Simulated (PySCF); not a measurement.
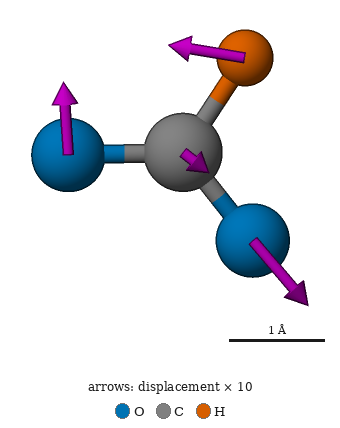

This is a relaxation of CHO2 (charge −1). The starting structure is drawn; purple arrows show the displacements, magnified 10 times. The two geometries are superimposed by the best rigid fit.

A ball-and-stick model, seen face on.

The start comes from GFN2-xTB. Its atoms were then displaced at random by about 0.03 Å.

These are results of PySCF 2.14.0, density-fitted response routines, PBE0-D3(BJ)/def2-SVP geometry optimisation, gas phase, not measurements. 

**What happened in the run?**

An O atom moves most after the best rigid fit: 0.091 Å. Largest moves by element: O 0.091 Å, H 0.083 Å, C 0.036 Å. Among the contacts that change: C–O 1.186 → 1.242 Å, C–O 1.207 → 1.242 Å, C–H 1.192 → 1.168 Å. Bond angles that change, for instance: O–C–H 124.5° → 114.4°, O–C–H 108.6° → 114.3°, O–C–O 126.9° → 131.3°. Over 7 geometry steps the energy falls by 0.349 eV.

Limits of the set-up: the basis has no diffuse functions, which an anion needs.

Cost: the PBE0-D3(BJ)/def2-SVP geometry optimisation behind this (4 atoms in its input) took 3.8 s of wall time on one thread of Arm Neoverse V1, with a peak memory of 0.23 GiB. The host was shared with other jobs, which can slow a run.
